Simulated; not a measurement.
# Be2Zn3O5: one candidate of a structure search, part 3 of 4

The task: take a trial cell of Be2Zn3O5 to zero force and stress.

DFT PBE, scalar-relativistic, plane waves, PAW. The steps go on from the part before.

### Step 4. Final relaxation

The end of the coarse run is made exact in the group found at a tolerance of 0.06 Å and reduced to its primitive cell.

Input file input.yaml:

```yaml
crystal:
  lattice:
    - [-1.4805611913, 1.4805611913, 10.067408207]
    - [1.4805611913, -1.4805611913, 10.067408207]
    - [1.4805611913, 1.4805611913, -10.067408207]
  atoms:
    - { symbol: Be, position: [0.9032049739, 0.9032049739, 0.0] }
    - { symbol: Be, position: [0.0967950261, 0.0967950261, 0.0] }
    - { symbol: Zn, position: [0.6969083199, 0.6969083199, 0.0] }
    - { symbol: Zn, position: [0.3030916801, 0.3030916801, 0.0] }
    - { symbol: Zn, position: [0.5, 0.5, 0.0] }
    - { symbol: O, position: [0.8107047318, 0.8107047318, 0.0] }
    - { symbol: O, position: [0.4020877175, 0.4020877175, 0.0] }
    - { symbol: O, position: [0.0, 0.0, 0.0] }
    - { symbol: O, position: [0.5979122825, 0.5979122825, 0.0] }
    - { symbol: O, position: [0.1892952682, 0.1892952682, 0.0] }
basis:
  ecutwfc: 420
kpoints:
  mp_grid: { grid: [14, 14, 14] }
hamiltonian:
  xc: pbe
scf:
  occupations: { method: gaussian, width: 0.02 }
output:
  forces: true
  stress: true
  eigenvalues: true
  write_density: true
  write_potential: true
  elf: true
  volumetric_format: npy
relax:
  adjacent_minimum: "off"
  f_tol: 0.01
  max_steps: 80
  cell: { stress_tol: 0.05 }
```

Command:

```sh
$ dft run input.yaml --threads 4 --pin off --max-ram 8192MiB --backend cpu --events-out ev --progress --plain --runs-dir out
```

The program printed:

```text
Warning: RAYON_NUM_THREADS=4 ignored (pool sized by the plan → 4); use --threads N
basis.fft_grid_basis auto: the FFT boxes are laid along the combinations [[1, -1, 0], [0, 1, 0], [1, 0, 1]] of the cell's own vectors, 4.188, 10.283 and 2.961 Å long. The dense box has 30×72×20 points. Along the cell's own vectors, as sized, it would have 72×72×72, 8.64 times as many. Of the 16 symmetry operations that the crystal satisfies within crystal.symmetry.tolerance (time reversal apart; of a slab, those that keep its plane) the dense box along the cell's own vectors carries 16, and the one as laid loses 14 of those. basis.fft_grid_basis: typed keeps the cell's own vectors: state it where this run's energies or levels are differenced outside the engine with another run's, or held beside a run that keeps those vectors. Those combinations have planes normal to reciprocal vector 3, as the cell's own vectors have. Each planar average written beside output.write_density, output.write_potential has a row for each plane of the box: 20. The volumetric files lie along those combinations, not along the cell's own vectors: a cube or XSF file states them, and fields.json those of NumPy files.
Engine: dft, x86_64-unknown-linux-gnu
Pseudopotentials: kind: paw
Pseudopotential: Be, paw, valence charge 2, recommended cutoff 420 eV (normal), Be.paw
Pseudopotential: Zn, paw, valence charge 12, recommended cutoff 420 eV (normal), Zn.paw
Pseudopotential: O, paw, valence charge 6, recommended cutoff 420 eV (normal), O.paw
Functional definition: PBE
  parameter kappa = 0.804
  parameter beta = 0.06672455060314922
  exchange = pbe_x(kappa = kappa, mu = beta*pi^2/3)
  correlation = pbe_c(beta = beta)
Crystal: 10 atoms, lattice volume = 88.274 Å³
Basis set: ecut = 420 eV, 1669 PW (Γ), FFT grids on a1−a2, a2, a1+a3, exchange–correlation on 60×144×40 points (8 copies of the dense FFT grid, shifted against one another)
Bands: 45, of which v1, the nominal top of the filled ones, is band 35 counted from 1 (34 counted from 0)
Symmetry: 16 space group operations
Space group: I4/mmm (ITA 139), of the structure as read, at distance tolerance 4.5e-5 Å
k-points: 244 of 2744
Non-local potential: Be, projectors of the file, l = 0: 2, l = 1: 2, l = 2: 1
Non-local potential: Zn, projectors of the file, l = 0: 2, l = 1: 2, l = 2: 3, l = 3: 1
Non-local potential: O, projectors of the file, l = 0: 2, l = 1: 2, l = 2: 1
PAW form: soft (Blöchl's): semilocal exchange-correlation on the pseudo side does not see the compensation charge
PAW one-centre angular grid: Be, 110 points (default); XC on 64 Gauss nodes
PAW one-centre angular grid: Zn, 590 points (default); XC on 64 Gauss nodes
PAW one-centre angular grid: O, 110 points (default); XC on 64 Gauss nodes
Initial density: superposition of atomic densities (neutral atoms: chi_scale 0, normalization atom), corrected by the library's trained network
Initial wavefunctions: pseudopotential atomic-orbital guess
Functional: x = pbe(κ = 0.804, μ = 0.2195149727645171), c = pbe(β = 0.06672455060314922)
SCF iter   1: F=—  HF=-12981.796016 eV  |F-HF|=—  |Δ(HF+E_count)|=         —  Δρ=3.39e-3  dr2=2.75e-2  ethr=1.77e-3  ⟨swp⟩=7.3  Hψ=50757  notcnv=0  defer=61
preconditioner: auto → Resta (q_TF=auto, 2.625 Å⁻¹)  ε∞=6.6  [insulator: Δε(μ)=1.203 eV  Ē_g=13.988 eV  σ=0.020 eV  W_gap=1.00  n_scr=24 (ndim 8)  ℏωp=33.1 eV  f_vac=0.000  D(μ)=0.00/eV (n_scr^D=0)  ε∞_Penn≈6.6]
SCF iter   2: F=—  HF=-12981.792740 eV  |F-HF|=—  |Δ(HF+E_count)|=   3.28e-3  Δρ=1.43e-3  dr2=1.08e-2  ethr=3.92e-5  ⟨swp⟩=2.8  Hψ=21387  notcnv=0  defer=1230
SCF iter   3: F=—  HF=-12981.791108 eV  |F-HF|=—  |Δ(HF+E_count)|=   1.63e-3  Δρ=1.23e-3  dr2=2.36e-3  ethr=1.54e-5  ⟨swp⟩=2.1  Hψ=17398  notcnv=0  defer=1230
SCF iter   4: F=—  HF=-12981.790219 eV  |F-HF|=—  |Δ(HF+E_count)|=   8.89e-4  Δρ=4.31e-4  dr2=3.49e-4  ethr=3.37e-6  ⟨swp⟩=2.0  Hψ=17829  notcnv=0  defer=1230
SCF iter   5: F=—  HF=-12981.790140 eV  |F-HF|=—  |Δ(HF+E_count)|=   7.84e-5  Δρ=1.65e-4  dr2=3.66e-5  ethr=4.99e-7  ⟨swp⟩=2.8  Hψ=16564  notcnv=0  defer=1230
SCF iter   6: F=—  HF=-12981.790009 eV  |F-HF|=—  |Δ(HF+E_count)|=   1.31e-4  Δρ=4.65e-5  dr2=1.87e-6  ethr=5.23e-8  ⟨swp⟩=2.3  Hψ=16931  notcnv=0  defer=1230
SCF iter   7: F=—  HF=-12981.790009 eV  |F-HF|=—  |Δ(HF+E_count)|=   1.35e-7  Δρ=1.67e-5  dr2=1.85e-7  ethr=2.67e-9  ⟨swp⟩=2.2  Hψ=15970  notcnv=0  defer=1230
SCF iter   8: F=-12981.790009 eV  HF=-12981.790009 eV  |F-HF|=2.65e-8  |Δ(HF+E_count)|=   3.38e-8  Δρ=5.64e-6  dr2=1.83e-8  ethr=1.43e-10  ⟨swp⟩=13.6  Hψ=78995  notcnv=0
SCF 1 converged in 8 iterations: F = -12981.790009 eV  dr2 = 1.83e-8
relax step   1: F+E_penalty+E_count = -12981.79000910 eV  Δ(F+E_penalty+E_count) = +0.000e0 eV  max|allowed force component| = 1.797e-2 eV/Å  Δτ_max = 0.0000 Å  P = +0.072 GPa  Ω = 88.274 Å³  (8 SCF iters, dr2 threshold 1.00e-7 eV, accepted)
Crystal: 10 atoms, lattice volume = 88.297 Å³
Initial density: handed on by an earlier stage of this run
Initial wavefunctions: those handed on with the density
iter 1 solved again at ethr=9.49e-9 eV; its pass at ethr=3.10e-3 eV (dr2=6.64e-6 eV) is discarded
SCF iter   1: F=—  HF=-12981.790055 eV  |F-HF|=—  |Δ(HF+E_count)|=         —  Δρ=7.02e-5  dr2=7.13e-6  ethr=9.49e-9  ⟨swp⟩=2.3  Hψ=41183  notcnv=0
preconditioner: auto → Resta (q_TF=auto, 2.625 Å⁻¹)  ε∞=6.6  [insulator: Δε(μ)=1.332 eV  Ē_g=13.947 eV  σ=0.020 eV  W_gap=1.00  n_scr=24 (ndim 8)  ℏωp=33.1 eV  f_vac=0.000  D(μ)=0.00/eV (n_scr^D=0)  ε∞_Penn≈6.6]
SCF iter   2: F=—  HF=-12981.789931 eV  |F-HF|=—  |Δ(HF+E_count)|=   1.24e-4  Δρ=3.66e-5  dr2=3.37e-6  ethr=9.49e-9  ⟨swp⟩=2.0  Hψ=18462  notcnv=0
SCF iter   3: F=—  HF=-12981.789930 eV  |F-HF|=—  |Δ(HF+E_count)|=   6.52e-7  Δρ=1.64e-5  dr2=4.14e-7  ethr=4.81e-9  ⟨swp⟩=2.2  Hψ=17217  notcnv=0
SCF iter   4: F=—  HF=-12981.789930 eV  |F-HF|=—  |Δ(HF+E_count)|=   1.17e-7  Δρ=1.00e-5  dr2=1.07e-7  ethr=5.92e-10  ⟨swp⟩=2.0  Hψ=18286  notcnv=0
iter 5 did not close the SCF: its close was put off for the readings that it lacked (scf_convergence_deferred on its scf_iter line)
SCF iter   5: F=-12981.789930 eV  HF=-12981.789930 eV  |F-HF|=1.37e-8  |Δ(HF+E_count)|=   3.91e-8  Δρ=3.07e-6  dr2=1.69e-8  ethr=1.53e-10  ⟨swp⟩=2.0  Hψ=18213  notcnv=0
SCF iter   6: F=-12981.789930 eV  HF=-12981.789930 eV  |F-HF|=2.46e-10  |Δ(HF+E_count)|=   4.17e-9  Δρ=7.06e-7  dr2=6.40e-10  ethr=2.41e-11  ⟨swp⟩=5.5  Hψ=62421  notcnv=0
the search or the solves at the SCF's close seem to have found levels that the self-consistency loop had missed (the run counts 1). By its estimate they hold under 1e-12 electrons; where the run keeps them, the occupations were computed again with them
SCF 2 converged in 6 iterations: F = -12981.789930 eV  dr2 = 6.40e-10
relax step   2: F+E_penalty+E_count = -12981.78993006 eV  Δ(F+E_penalty+E_count) = +7.904e-5 eV  max|allowed force component| = 1.081e-2 eV/Å  Δτ_max = 0.0010 Å  P = +0.029 GPa  Ω = 88.297 Å³  energy of the carried Pulay correction = -1.263e-4 eV  (6 SCF iters, dr2 threshold 3.08e-8 eV, accepted)
Crystal: 10 atoms, lattice volume = 88.317 Å³
iter 1 solved again at ethr=1.40e-8 eV; its pass at ethr=3.10e-3 eV (dr2=9.83e-6 eV) is discarded
SCF iter   1: F=—  HF=-12981.789989 eV  |F-HF|=—  |Δ(HF+E_count)|=         —  Δρ=1.38e-4  dr2=1.06e-5  ethr=1.40e-8  ⟨swp⟩=2.2  Hψ=42377  notcnv=0  defer=1
preconditioner: auto → Resta (q_TF=auto, 2.625 Å⁻¹)  ε∞=6.6  [insulator: Δε(μ)=1.333 eV  Ē_g=13.945 eV  σ=0.020 eV  W_gap=1.00  n_scr=24 (ndim 8)  ℏωp=33.1 eV  f_vac=0.000  D(μ)=0.00/eV (n_scr^D=0)  ε∞_Penn≈6.6]
SCF iter   2: F=—  HF=-12981.789861 eV  |F-HF|=—  |Δ(HF+E_count)|=   1.28e-4  Δρ=6.89e-5  dr2=4.55e-6  ethr=1.40e-8  ⟨swp⟩=2.0  Hψ=17873  notcnv=0
SCF iter   3: F=—  HF=-12981.789860 eV  |F-HF|=—  |Δ(HF+E_count)|=   1.11e-6  Δρ=2.11e-5  dr2=6.98e-7  ethr=6.50e-9  ⟨swp⟩=2.9  Hψ=18661  notcnv=0
SCF iter   4: F=—  HF=-12981.789859 eV  |F-HF|=—  |Δ(HF+E_count)|=   1.49e-7  Δρ=1.30e-5  dr2=1.94e-7  ethr=9.98e-10  ⟨swp⟩=2.0  Hψ=18042  notcnv=0
SCF iter   5: F=—  HF=-12981.789859 eV  |F-HF|=—  |Δ(HF+E_count)|=   8.34e-8  Δρ=4.17e-6  dr2=2.07e-8  ethr=2.77e-10  ⟨swp⟩=2.0  Hψ=17906  notcnv=0
SCF iter   6: F=-12981.789859 eV  HF=-12981.789859 eV  |F-HF|=5.97e-10  |Δ(HF+E_count)|=   3.32e-9  Δρ=1.03e-6  dr2=1.25e-9  ethr=1.24e-11  ⟨swp⟩=7.5  Hψ=58969  notcnv=0
SCF 3 converged in 6 iterations: F = -12981.789859 eV  dr2 = 1.25e-9
relax step   3: F+E_penalty+E_count = -12981.78985929 eV  Δ(F+E_penalty+E_count) = +7.077e-5 eV  max|allowed force component| = 4.904e-3 eV/Å  Δτ_max = 0.0019 Å  P = -0.013 GPa  Ω = 88.317 Å³  energy of the carried Pulay correction = -2.387e-4 eV  (6 SCF iters, dr2 threshold 8.70e-9 eV, accepted)
[... 10 lines left out ...]
relax step   4: F+E_penalty+E_count = -12981.79014727 eV  Δ(F+E_penalty+E_count) = -2.880e-4 eV  max|allowed force component| = 4.893e-3 eV/Å  Δτ_max = 0.0000 Å  P = -0.009 GPa  Ω = 88.317 Å³  stress off target by 7.17e-2 GPa  SCF on the basis re-selected at this cell (its energy is not comparable with the rows above)  (6 SCF iters)
[... 11 lines left out ...]
relax step   5: F+E_penalty+E_count = -12981.79018628 eV  Δ(F+E_penalty+E_count) = -3.902e-5 eV  max|allowed force component| = 2.858e-3 eV/Å  Δτ_max = 0.0012 Å  P = +0.002 GPa  Ω = 88.313 Å³  energy of the carried Pulay correction = +1.665e-5 eV  (6 SCF iters, dr2 threshold 1.28e-8 eV, accepted)
iter 1 solved again at ethr=9.53e-8 eV; its pass at ethr=3.10e-3 eV (dr2=6.67e-5 eV) is discarded
SCF iter   1: F=—  HF=-12981.790275 eV  |F-HF|=—  |Δ(HF+E_count)|=         —  Δρ=9.74e-6  dr2=3.30e-8  ethr=9.53e-8  ⟨swp⟩=3.2  Hψ=82484  notcnv=0
preconditioner: auto → Resta (q_TF=auto, 2.625 Å⁻¹)  ε∞=6.6  [insulator: Δε(μ)=1.329 eV  Ē_g=13.945 eV  σ=0.020 eV  W_gap=1.00  n_scr=24 (ndim 8)  ℏωp=33.1 eV  f_vac=0.000  D(μ)=0.00/eV (n_scr^D=0)  ε∞_Penn≈6.6]
SCF iter   2: F=—  HF=-12981.790145 eV  |F-HF|=—  |Δ(HF+E_count)|=   1.30e-4  Δρ=5.29e-6  dr2=1.55e-8  ethr=4.71e-11  ⟨swp⟩=3.0  Hψ=26426  notcnv=0
SCF iter   3: F=—  HF=-12981.790145 eV  |F-HF|=—  |Δ(HF+E_count)|=   1.74e-9  Δρ=3.28e-6  dr2=6.92e-9  ethr=2.22e-11  ⟨swp⟩=2.2  Hψ=15930  notcnv=0
SCF iter   4: F=—  HF=-12981.790145 eV  |F-HF|=—  |Δ(HF+E_count)|=  6.84e-10  Δρ=2.05e-6  dr2=3.35e-9  ethr=9.89e-12  ⟨swp⟩=1.0  Hψ=10980  notcnv=0
SCF iter   5: F=—  HF=-12981.790145 eV  |F-HF|=—  |Δ(HF+E_count)|=  2.69e-10  Δρ=5.04e-7  dr2=4.48e-10  ethr=4.79e-12  ⟨swp⟩=2.8  Hψ=17971  notcnv=0
SCF iter   6: F=—  HF=-12981.790145 eV  |F-HF|=—  |Δ(HF+E_count)|=  2.91e-11  Δρ=3.08e-7  dr2=1.19e-10  ethr=1.00e-12  ⟨swp⟩=2.2  Hψ=18059  notcnv=0
SCF iter   7: F=-12981.790145 eV  HF=-12981.790145 eV  |F-HF|=3.64e-11  |Δ(HF+E_count)|=  2.18e-11  Δρ=2.25e-7  dr2=5.25e-11  ethr=1.00e-12  ⟨swp⟩=5.3  Hψ=45704  notcnv=0
SCF 6 converged in 7 iterations: F = -12981.790145 eV  dr2 = 5.25e-11
relax step   6: F+E_penalty+E_count = -12981.79014533 eV  Δ(F+E_penalty+E_count) = +4.096e-5 eV  max|allowed force component| = 2.872e-3 eV/Å  Δτ_max = 0.0000 Å  P = +0.002 GPa  Ω = 88.313 Å³  stress off target by 3.83e-2 GPa  SCF on the basis re-selected at this cell (its energy is not comparable with the rows above)  (7 SCF iters)
basis re-selected at this cell: Δ(F+E_penalty+E_count) = +4.096e-5 eV, ΔP = -0.000 GPa vs the last step (what re-selecting the basis moved, of the pressure what is left beyond the Pulay correction that the steps carried, after the strain that the cell walked since its last selection, with what the two solves' SCF thresholds leave and, on support functions, any second-order correction that the steps lacked; it is no measure of the basis error at this ecutwfc). This SCF's stress stands 3.83e-2 GPa from its target on what of the cell is left free (relax.cell.stress_tol is 5.00e-2 GPa) and its largest allowed force component is 2.87e-3 eV/Å (relax.f_tol is 1.00e-2 eV/Å): within both
SCF converged after 7 iterations
Free energy (F): -12981.790145 eV
Harris-Foulkes:  -12981.790145 eV  (|F-HF|=3.64e-11)
Internal energy: -12981.790145 eV  (E = F + TS)
E sigma→0 (E₀):  -12981.790145 eV
Fermi energy:    10.253573 eV
--- Per-component energies (eV) ---
  E_band       = 227.582775
  E_kinetic    = 1307.536733
  E_local      = -6533.585588  (includes V_loc(G=0)·N_el)
  E_nonlocal   = 2113.146299
  E_hartree    = 2704.746586
  E_xc         = -816.809070
  E_vxc        = -665.104253  (∫ρ·V_xc dr)
  E_paw        = -6411.705895  (= ΣΔE_a)
  E_vpaw       = -1403.914551  (= ΣTr[D̂ρ^β])
  E_aug_tail   = 0.011031  (compensation charges beyond the density's cutoff)
  E_ewald      = -5345.130242
  E_smearing   = -0.000000  (= −TS)
  E_closure    = 0.000000  (closes the sum)
  Σ components = -12981.790145   (vs F -12981.790145, Δ=0.00e0)
--- Forces (eV/Å), atoms counted from 1 ---
  atom   1  Be     0.00000000     0.00000000     0.00194552
  atom   2  Be    -0.00000000     0.00000000    -0.00194552
  atom   3  Zn     0.00000000    -0.00000000     0.00263851
  atom   4  Zn     0.00000000    -0.00000000    -0.00263851
  atom   5  Zn     0.00000000    -0.00000000     0.00000000
  atom   6  O      0.00000000     0.00000000     0.00287208
  atom   7  O      0.00000000    -0.00000000    -0.00187139
  atom   8  O     -0.00000000     0.00000000     0.00000000
  atom   9  O      0.00000000    -0.00000000     0.00187139
  atom  10  O      0.00000000     0.00000000    -0.00287208
  max |Σ_I F_I| component: 4.44e-19 eV/Å
--- Stress (GPa, compression-positive) ---
        0.022079       0.000000       0.000000
        0.000000       0.022079       0.000000
        0.000000      -0.000000      -0.038279
  P = ⅓ Tr σ = 0.0020 GPa (0.020 kbar)
--- Band table (eV; the first three rows and the last of 244) ---
  k-point 0: bands = ["-9.8971", "-9.4241", "-9.1395", "-8.1162", "-7.7651", "2.7448", "2.8713", "3.2636", "3.6183", "3.8444", "4.0497", "4.0497", "4.2132", "4.2132", "4.2849", "4.3849", "4.5975", "4.7514", "4.9445", "4.9445", "5.1255", "5.2158", "6.1935", "6.1935", "6.2819", "6.3796", "6.3796", "7.0607", "7.0607", "7.1108", "7.4986", "7.8385", "7.8385", "8.1189", "8.1189", "10.9179", "13.8672", "14.0422", "15.4710", "15.4811", "19.8425", "20.1701", "20.3070", "20.5111", "20.8775"]
  k-point 1: bands = ["-9.8171", "-9.3584", "-9.0744", "-8.0981", "-7.7577", "2.7806", "2.8533", "3.1862", "3.5816", "3.7948", "3.9404", "3.9943", "4.0238", "4.0910", "4.2215", "4.4155", "4.5001", "4.5555", "4.9027", "4.9122", "5.0871", "5.2521", "5.9445", "6.1381", "6.2895", "6.2987", "6.5607", "6.6321", "7.0248", "7.4808", "7.6165", "7.7418", "8.0615", "8.0733", "8.3173", "11.4517", "14.1359", "14.1886", "15.5343", "15.7438", "19.7288", "19.8685", "19.9041", "20.5107", "20.6517"]
  k-point 2: bands = ["-9.5909", "-9.1751", "-8.8939", "-8.0502", "-7.7420", "2.7511", "2.8753", "3.1086", "3.4917", "3.4946", "3.5275", "3.6510", "3.6732", "3.9448", "4.2215", "4.2572", "4.4111", "4.4625", "4.6071", "4.8182", "5.0994", "5.3846", "5.9728", "5.9731", "6.0277", "6.0780", "6.7206", "6.8173", "6.9025", "7.2465", "7.4930", "7.5091", "7.9058", "8.3694", "9.1939", "12.4737", "14.5257", "15.0438", "15.7621", "16.4854", "19.1373", "19.4843", "19.5674", "19.7905", "19.9099"]
  k-point 243: bands = ["-9.8158", "-9.6348", "-8.9436", "-8.2298", "-7.7182", "2.6427", "2.9704", "3.2744", "3.6183", "3.8444", "4.0585", "4.0585", "4.1959", "4.1959", "4.2849", "4.3850", "4.5974", "4.9090", "4.9618", "4.9750", "4.9750", "5.2158", "6.0029", "6.0029", "6.3646", "6.7523", "6.7523", "6.8330", "6.8330", "7.1396", "7.2779", "7.8672", "7.8672", "8.1127", "8.1127", "11.4953", "12.6160", "14.4347", "15.8447", "15.8756", "19.4563", "19.7687", "19.9758", "20.7165", "21.1615"]
--- Relaxed structure (4 steps of the walk, 4 accepted, 2 SCFs on fresh bases) ---
  F+E_penalty+E_count = -12981.79014533 eV   max|allowed force component| = 2.872e-3 eV/Å   (the final SCF, on the basis selected at the relaxed cell)
  cell:  # Å, volume = 88.3130 Å³
    - [-1.4813008397694254, 1.4813008397694254, 10.061860141789204]
    - [1.4813008397694254, -1.4813008397694254, 10.061860141789204]
    - [1.4813008397694254, 1.4813008397694254, -10.061860141789204]
  atoms:
    - { symbol: Be, position: [0.9029980398187197, 0.9029980398187197, 4.56978828569172e-37] }
    - { symbol: Be, position: [0.09700196018128064, 0.09700196018128064, -9.086610237086145e-37] }
    - { symbol: Zn, position: [0.6969579928462956, 0.6969579928462956, 1.5990729063691094e-36] }
    - { symbol: Zn, position: [0.3030420071537046, 0.3030420071537046, 1.2203266706236872e-36] }
    - { symbol: Zn, position: [0.5, 0.5, -2.8935724848491057e-37] }
    - { symbol: O, position: [0.8106002012443857, 0.8106002012443857, 4.923857083119089e-36] }
    - { symbol: O, position: [0.40201433975971834, 0.40201433975971834, 3.3944380216740183e-37] }
    - { symbol: O, position: [-5.38471347437586e-22, -5.384713474375869e-22, 7.066171789314789e-37] }
    - { symbol: O, position: [0.5979856602402818, 0.5979856602402818, -2.823642826592897e-36] }
    - { symbol: O, position: [0.18939979875561444, 0.18939979875561444, 3.818423566715094e-36] }
```

Run time: 3.8 min. Hardware: 4 threads of Intel Xeon at 2.50GHz (Skylake/Cascade Lake), shared host; peak memory 1 GiB.

Step by step:

| step | energy from step 1 (eV/cell) | largest force component (eV/Å) | pressure (GPa) | volume (Å³) |
| --- | --- | --- | --- | --- |
| 1 | 0.0000 | 0.0180 | 0.07 | 88.27 |
| 2 | 0.0001 | 0.0108 | 0.03 | 88.30 |
| 3 | 0.0001 | 0.0049 | -0.01 | 88.32 |
| 4 | -0.0001 | 0.0049 | -0.01 | 88.32 |
| 5 | -0.0002 | 0.0029 | 0.00 | 88.31 |
| 6 | -0.0001 | 0.0029 | 0.00 | 88.31 |

Step 1 is the start. Steps 4, 6 each repeat the geometry before them on a plane-wave basis chosen anew, so the energy can jump there without any move.

Lengths and angles in the start's conventional setting:

|  | before | after | change |
| --- | --- | --- | --- |
| a (Å) | 2.961 | 2.963 | 0.0 % |
| b (Å) | 2.961 | 2.963 | 0.0 % |
| c (Å) | 20.135 | 20.124 | -0.1 % |
| volume (Å³/atom) | 8.83 | 8.83 | 0.0 % |
| shortest distance (Å) | 1.862 | 1.859 | -0.2 % |
| space group (0.01 Å) | I4/mmm | I4/mmm | same |

The run keeps the 16 symmetry operations of the start, so it could not have lowered the symmetry.

Axes a, b and c in the maps are those of this run's conventional cell (a, b, c = 2.963, 2.963, 20.124 Å).

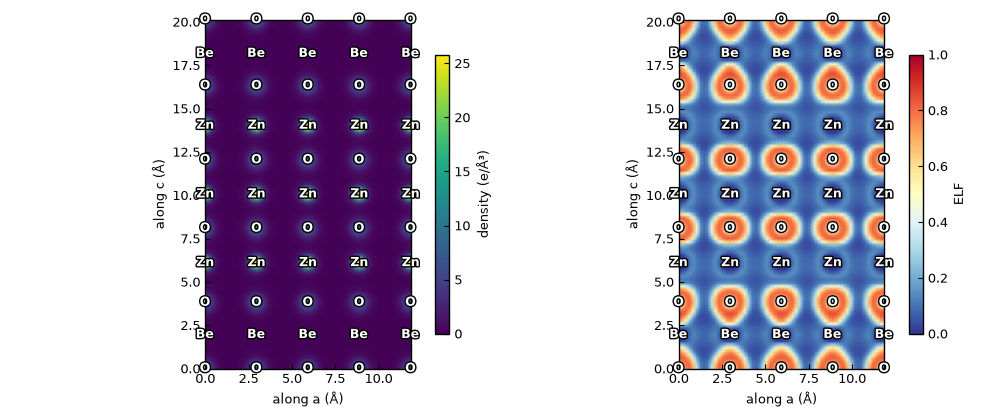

Density (left) and ELF (right) in a lattice plane of the grid's cell (edges 2.96 and 20.12 Å, at 0.000 of the third edge), which holds Be and Zn and O. Only atoms in the plane are labelled; the density scale stops at 25.80 e/Å³. Both are smooth fields of the valence electrons: close to the nuclei they are not physical.

Maxima of ELF outside the ion cores: 0.85 in the shell around O, 0.7 Å from O.

[end of part 3 of 4]
